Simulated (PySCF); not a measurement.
Ds⁹⁴⁺: atomic calculation

System: Ds⁹⁴⁺, configuration 1s2 2s2 2p6 3s2 3p4, multiplicity 3.
Method: unrestricted PBE0, even-tempered 18s12p5d4f4g, non-relativistic, point nucleus (PySCF).

### Input
```python
from pyscf import gto, scf, dft, mp, cc
mol = gto.M(atom="Ds 0 0 0", charge=94, spin=2, symmetry="D2h",
            basis=gto.etbs([(0, 18, 39, 2.2), (1, 12, 51, 2.2), (2, 5, 200, 2.4), (3, 4, 290, 2.4), (4, 4, 440, 2.4)]))
mf = dft.UKS(mol, xc="PBE0")
mf.irrep_nelec = {'Ag': (3, 3), 'B1u': (2, 1), 'B2u': (2, 2), 'B3u': (2, 1)}
mf.kernel()
```

The script is an equivalent of what the driver set up; the driver started from orbitals of its own, so the log can be shorter than this script's would be, and it computed the properties (radii, ⟨L²⟩, response) afterwards. It held the occupations shell by shell, which the script's counts by irreducible representation don't always enforce.

Launched within a batch (the task file carries these settings):
```bash
OMP_NUM_THREADS=1 python <driver script> TASK.json OUT
```

### Log (extracts)
```
damping factor = 0
level_shift factor = 0
DIIS = <class 'pyscf.scf.diis.CDIIS'>
diis_start_cycle = 1
diis_space = 10
diis_damp = 0
SCF conv_tol = 1e-09
SCF conv_tol_grad = None
number electrons alpha = 9  beta = 7
XC functionals = PBE0
    C. Adamo and V. Barone.,  J. Chem. Phys. 110, 6158 (1999)
    M. Ernzerhof and G. E. Scuseria.,  J. Chem. Phys. 110, 5029 (1999)
cycle= 1 E= -26599.8707743497  delta_E= -0.00979  |g|= 0.0307  |ddm|= 0.0216
cycle= 2 E= -26599.8707819727  delta_E= -7.62e-06  |g|= 0.00131  |ddm|= 0.000743
cycle= 3 E= -26599.8707819894  delta_E= -1.67e-08  |g|= 1.7e-05  |ddm|= 3.54e-05
cycle= 4 E= -26599.8707819895  delta_E= -2.55e-11  |g|= 2.33e-07  |ddm|= 4.19e-07
converged SCF energy = -26599.8707819895  <S^2> = 2.0001093  2S+1 = 3.0000728
```

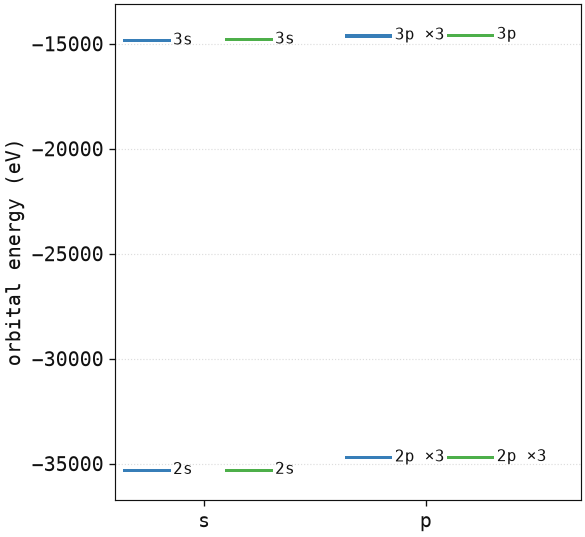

**Figure 1.** Orbital energies of the mean field, from the top down to −35.30 keV, by angular momentum, α spin at the left of each column and β at the right; ×n counts the orbitals under one label. The highest filled orbital is 3p β at −14.57 keV, the lowest empty one p β at −14.52 keV.

### Key numbers

```
      quantity                                                                 value
       outcome                                                             converged
  total energy                                                   −26599.8708 hartree
kinetic energy                                                    26599.3344 hartree
          ⟨S²⟩                                                                 2.000
          ⟨L²⟩                                                                  2.00
SCF iterations                                                                     4
      hardware  1 thread of Arm Neoverse N1, 77 GiB of memory available, shared host
     wall time                                                                 3.8 s
```

### Remarks

Relativity is left out, which matters for an atom this heavy.
